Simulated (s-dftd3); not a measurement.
## Run report: CH5BrGeS, dispersion calculation

The run: dispersion calculation of CH5BrGeS, SMILES C[S][GeH2][Br]. Method and program: D3 (opbe) (s-dftd3 1.4.0).

The atoms were displaced at random from an optimised geometry.

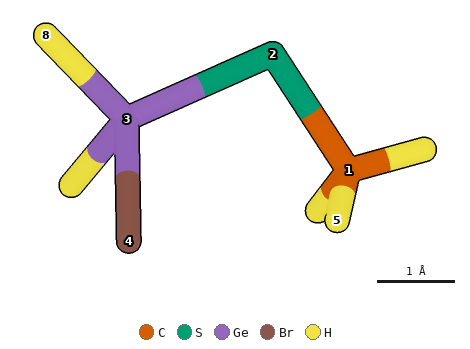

*The structure (stick view, seen at a tilt; atoms are numbered from 1 in the order of the input). Sticks mark near contacts.*

Bond lengths as drawn: Br–Ge 2.30 Å, C–H 1.00 to 1.08 Å, C–S 1.83 Å, Ge–H 1.58 to 1.66 Å and Ge–S 2.12 Å.

**Results in brief**

| quantity | value |
| --- | --- |
| outcome | converged |
| dispersion energy | −0.016897 hartree |
| hardware | 1 thread of Intel Xeon (Granite Rapids), 192 GiB of memory available, shared host |
| peak memory | 0.073 GiB |

**The input (input.sdf)**
```

     RDKit          3D

  9  8  0  0  0  0  0  0  0  0999 V2000
   -0.0259    1.2433   -0.9616 C   0  0  0  0  0  0  0  0  0  0  0  0
    1.3681    0.2251   -0.3403 S   0  0  0  0  0  0  0  0  0  0  0  0
    0.3293   -1.0919    0.9609 Ge  0  0  0  0  0  4  0  0  0  0  0  0
   -1.4512   -2.1512   -0.0298 Br  0  0  0  0  0  0  0  0  0  0  0  0
   -0.7740    0.6623   -1.2783 H   0  0  0  0  0  0  0  0  0  0  0  0
   -0.4689    1.7652   -0.1200 H   0  0  0  0  0  0  0  0  0  0  0  0
    0.3477    1.9528   -1.6305 H   0  0  0  0  0  0  0  0  0  0  0  0
    1.2678   -2.2289    1.5266 H   0  0  0  0  0  0  0  0  0  0  0  0
   -0.4305   -0.4274    2.2745 H   0  0  0  0  0  0  0  0  0  0  0  0
  2  1  1  0
  3  2  1  0
  4  3  1  0
  5  1  1  0
  6  1  1  0
  7  1  1  0
  8  3  1  0
  9  3  1  0
M  END
$$$$
```

Command:
```bash
s-dftd3 input.sdf --zero opbe --atm --property --json
```

**The program's output**
```
-----------------------------------
 s i m p l e   D F T - D 3  v1.4.0
-----------------------------------

Zero (Chai-Head-Gordon) damping: opbe-D3(0)-ATM
--------------------
  s6         1.0000
  s8         2.0550
  s9         1.0000
 rs6         0.8370
 rs8         1.0000
 alp        14.0000
--------------------

Atomic radii (in Angstrom):
-------------------------------------------
   Z          R(cov)     R(vdw)      r4/r2
-------------------------------------------
   6 C        1.0000     1.4551     1.6431
  16 S        1.3600     1.6554     2.1385
  32 Ge       1.4533     1.9309     2.9321
  35 Br       1.5200     1.6831     2.4294
   1 H        0.4267     1.0912     1.0622
-------------------------------------------

Atomic reference systems (in atomic units):
----------------------------------------------------------------------------
   Z        #      CN    C6(AA)   #      CN    C6(AA)   #      CN    C6(AA)
----------------------------------------------------------------------------
   6 C      1  0.0000   49.1130   2  0.9868   43.2452   3  1.9985   29.3602
            4  2.9987   25.7809   5  3.9844   18.2067
  16 S      1  0.0000  134.0066   2  0.9948  130.9965   3  1.9903  125.8109
  32 Ge     1  0.0000  363.5474   2  0.9434  316.8521   3  1.9447  286.6545
            4  2.9186  229.9498   5  3.8972  180.2912
  35 Br     1  0.0000  167.1297   2  0.9974  169.2375
   1 H      1  0.9118    3.0267   2  0.0000    7.5916
----------------------------------------------------------------------------

Dispersion properties (in atomic units):
--------------------------------------------------------
     #    Z                CN       C6(AA)       C8(AA)
--------------------------------------------------------
     1    6 C          4.0268      18.3033     529.3631
     2   16 S          2.0662     125.8636    6166.2072
     3   32 Ge         3.8833     181.3752   16705.1340
     4   35 Br         1.0316     169.2078   10698.8377
     5    1 H          1.0224       3.0811      37.2449
     6    1 H          1.0121       3.0852      37.2954
     7    1 H          1.0157       3.0837      37.2770
     8    1 H          0.9583       3.1129      37.6296
     9    1 H          0.9002       3.1572      38.1648
--------------------------------------------------------

Dispersion energy:      -1.6897157050545E-02 Eh

[Info] Writing Dispersion energy to '.EDISP'
[Info] JSON dump of results written to 'dftd3.json'
```

Timing: the s-dftd3 run behind this (9 atoms in its input) needed 0.02 s of wall time on one thread of Intel Xeon 6975P-C (Granite Rapids). The machine was shared, so the time is rough.
